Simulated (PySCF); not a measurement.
```json
{"atom": "C", "x (Å)": "-1.5522", "y (Å)": "-0.3361", "z (Å)": "-0.0855"}
{"atom": "C", "x (Å)": "-0.2513", "y (Å)": "0.4186", "z (Å)": "-0.3060"}
{"atom": "C", "x (Å)": "0.8589", "y (Å)": "0.2391", "z (Å)": "0.7230"}
{"atom": "C", "x (Å)": "1.8702", "y (Å)": "0.0669", "z (Å)": "-0.4516"}
{"atom": "O", "x (Å)": "2.7013", "y (Å)": "-0.8731", "z (Å)": "-0.4969"}
{"atom": "O", "x (Å)": "0.4970", "y (Å)": "-0.0673", "z (Å)": "-1.3799"}
{"atom": "H", "x (Å)": "-1.3405", "y (Å)": "-1.4086", "z (Å)": "0.0553"}
{"atom": "H", "x (Å)": "-2.2158", "y (Å)": "-0.2341", "z (Å)": "-0.9609"}
{"atom": "H", "x (Å)": "-2.0906", "y (Å)": "0.0389", "z (Å)": "0.8038"}
{"atom": "H", "x (Å)": "-0.5093", "y (Å)": "1.5032", "z (Å)": "-0.4263"}
{"atom": "H", "x (Å)": "1.0586", "y (Å)": "1.0620", "z (Å)": "1.4333"}
{"atom": "H", "x (Å)": "0.7784", "y (Å)": "-0.7161", "z (Å)": "1.2677"}
{"atom": "H", "x (Å)": "2.2162", "y (Å)": "1.0871", "z (Å)": "-0.8053"}
```

Geometry: PBE0-D3(BJ)/ma-def2-SVP.

Theory: DFT single point, gas phase, functional wB97X (PySCF).

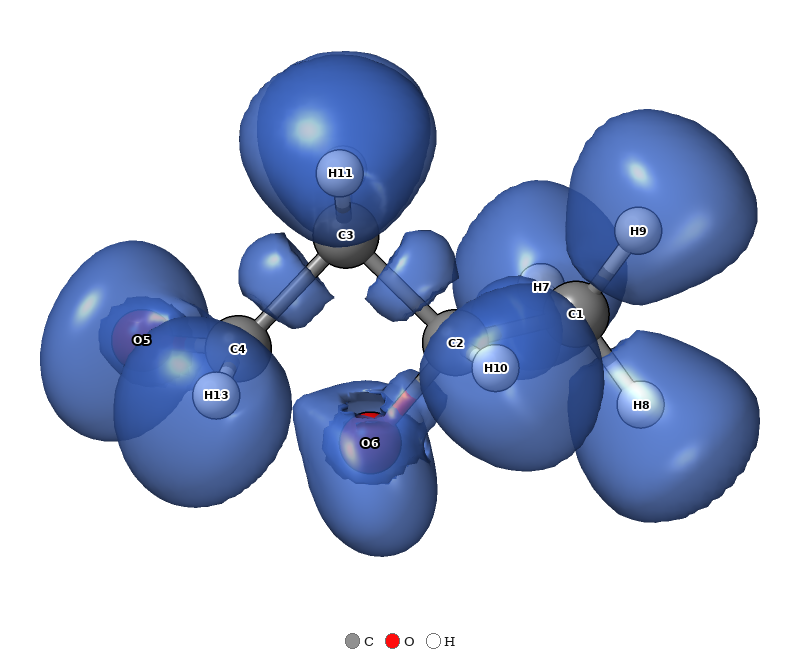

C$_{4}$H$_{7}$O$_{2}$ (charge −1). Isosurface of the electron localisation function at 0.75 (blue), seen at a tilt. Core shells and regions of very low density are left out.

> Describe the localisation domains.

At this value the surface marks out three regions between bonded C–C atoms (shared pairs), seven regions around hydrogen nuclei and two regions on O in which the atom's valence shell and bonds are merged. Profiles from the grid: C–O (1.26 Å): the ELF peaks at about 0.85 between the atoms: a polar covalent bond. C–C (1.52 Å): the ELF peaks at about 0.95 between the atoms (localised, covalent bonding).

Run time: the PySCF run behind this (13 atoms in its input) took 15 s (wall time) on one thread of Arm Neoverse V2, with a peak memory of 1 GiB. The host was shared, so the time is rough.
